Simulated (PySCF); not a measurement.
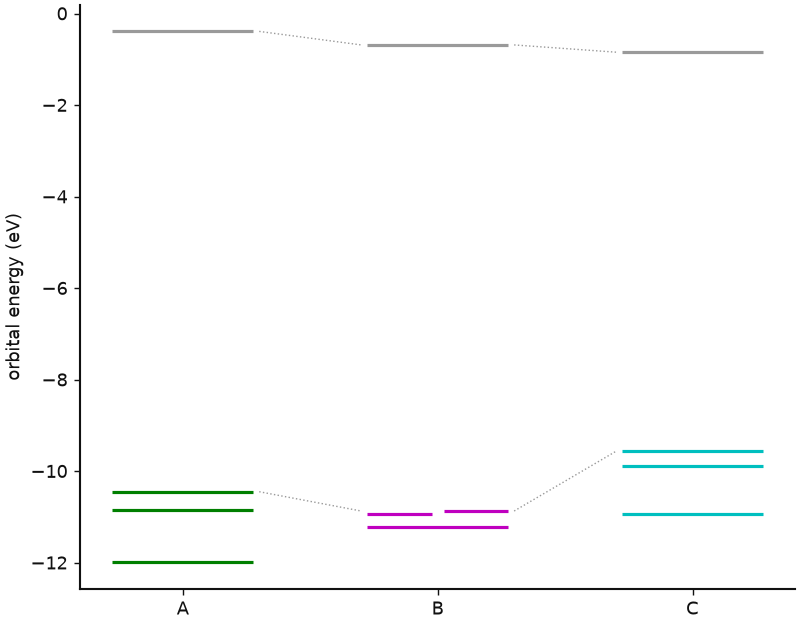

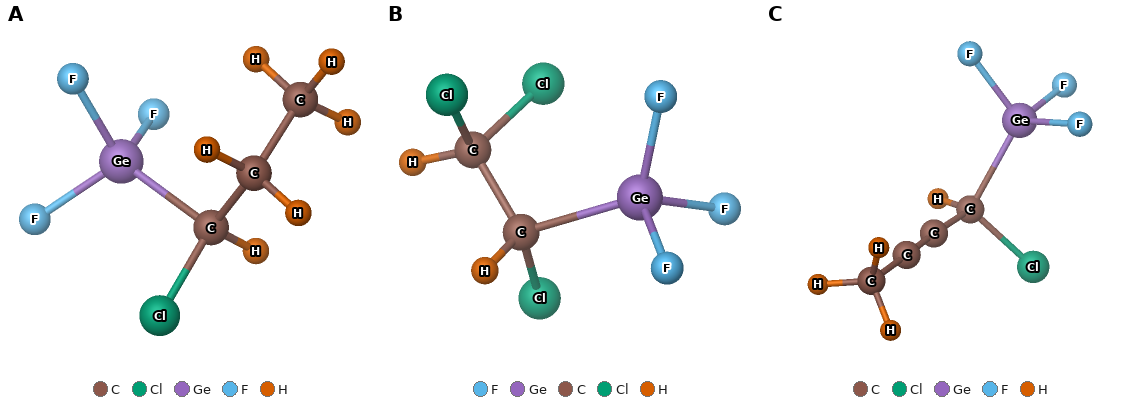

Related molecules: A is C₃H₆ClF₃Ge, SMILES CC[C@@H](Cl)[Ge]([F])([F])[F], singlet; B is C₂H₂Cl₃F₃Ge, SMILES [F][Ge]([F])([F])[C@H](Cl)C(Cl)Cl, singlet; C is C₄H₄ClF₃Ge, SMILES CC#C[C@H](Cl)[Ge]([F])([F])[F], singlet. Frontier orbital energies, CAM-B3LYP/def2-SVPD, PySCF 2.14.0, at a GFN2-xTB geometry (no frequency check); drawn are at most three filled levels and, in grey, the LUMO with any level within 0.03 eV of it; dotted lines join the HOMOs and the LUMOs.

> What does the change do to the frontier levels?

From A to B the HOMO falls by 0.42 eV and the LUMO falls by 0.30 eV, so the separation goes from 10.06 to 10.18 eV. From A to C the HOMO rises by 0.89 eV and the LUMO falls by 0.45 eV, so the separation goes from 10.06 to 8.72 eV.

Limits of at least one run: one conformer of a flexible molecule; the tight-binding geometry is rougher than a DFT one and adds to the error.

Timing: 3 timed runs behind this (TDDFT CAM-B3LYP/def2-SVPD; inputs of 11 to 14 atoms) took 2.4 to 2.9 min of wall time each, on one thread of Arm Neoverse N1. The hosts were shared with other jobs, which can slow a run.
